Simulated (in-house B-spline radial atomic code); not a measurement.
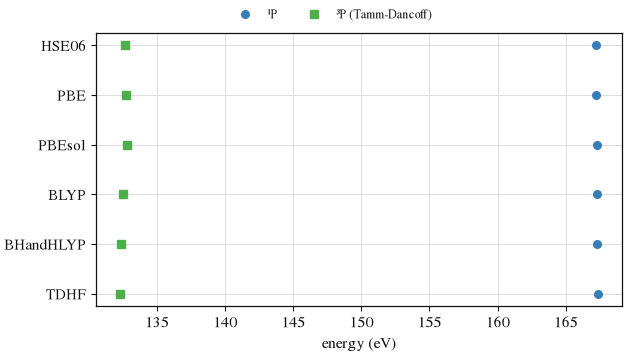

Gd²⁸⁺ (Z = 64), configuration [Ar] 3d10 4s2 4p6. All runs are linear response, scalar-relativistic (spin-free X2C), without spin-orbit coupling, computed with an in-house B-spline radial code. The plot shows the lowest ¹P (full response) and ³P (Tamm-Dancoff) excitations, 4p→4d, by BHandHLYP, BLYP, HSE06, PBE, PBEsol and TDHF.

Question: How far do the methods spread?

Answer: The ¹P energy runs from 167.2 eV (HSE06) to 167.4 eV (TDHF), the ³P energy from 132.3 eV (TDHF) to 132.8 eV (PBEsol). The gap between the two (full singlet less Tamm-Dancoff triplet) is smallest for PBEsol (34.4 eV) and largest for TDHF (35.1 eV). Spin-orbit splitting, absent here, is large and would split and mix these terms.

Timing: 6 timed runs behind this took 1.8 to 2.9 s of wall time each (median 2 s), on one thread of Arm Neoverse N1. The hosts were shared, so the times are rough.
